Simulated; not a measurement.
System: C$_{2}$H$_{3}$GeN.

The calculation's input:

```
crystal:
  periodic: [false, false, false]
  atoms:
    - {symbol: C, position_ang: [1.935533, -0.174346, -0.487604]}
    - {symbol: C, position_ang: [-0.742347, -0.075873, 0.603020]}
    - {symbol: Ge, position_ang: [1.065050, 0.524214, 1.151314]}
    - {symbol: N, position_ang: [2.538429, -0.546377, -1.411284]}
    - {symbol: H, position_ang: [-0.740482, -1.168307, 0.446312]}
    - {symbol: H, position_ang: [-1.010324, 0.378220, -0.366331]}
    - {symbol: H, position_ang: [-1.500239, 0.185998, 1.354372]}
basis:
  gaussian: {orbitals: def2-TZVPD}
total_charge: 0
hamiltonian: {xc: pbe0}
output: {forces: true, orbitals: {seedname: orbitals}}
```

Run with:

```sh
dft run input.yaml --threads 2 --pin off --max-ram 4350MiB --events-out events.jsonl --progress --plain --runs-dir runs
```

Geometry: PBE0-D3(BJ)/def2-SVP.

Theory: isolated molecule in a Gaussian basis; Kohn-Sham density functional theory, functional PBE0.

Q: What can the converged electron density and electron localisation function tell about the bonding?

A: C–N (1.16 Å): ρ at the midpoint is about 3.7 e/Å³; the ELF peaks at about 0.85 between the atoms; a short, multiple covalent bond.
C–Ge (1.98 Å): ρ at the midpoint is about 0.84 e/Å³; the ELF peaks at about 0.90 in the valence shell of C, 0.7 Å from its nucleus, and is about 0.70 at the midpoint.
C–H (1.10 Å): ρ at the midpoint is about 1.9 e/Å³; the ELF climbs to about 1 towards the hydrogen, as it does in any bond to H: a covalent bond by its length.

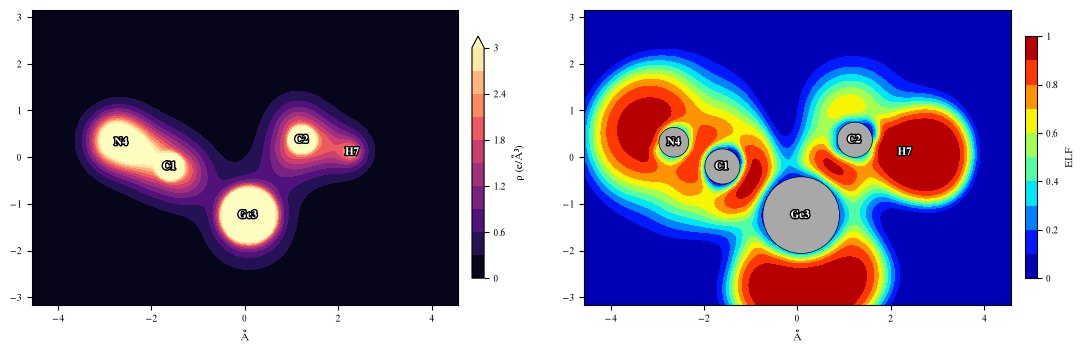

Computed electron density and electron localisation function on the plane of atoms Ge3, C2 and H7, in this order. Grey discs cover the atomic cores in the ELF map. 

Run time: the run behind this (7 atoms in its input) took 3.9 s of wall time on 2 threads of Arm Neoverse V2. The host was shared, so the time is rough. The program was a development build.
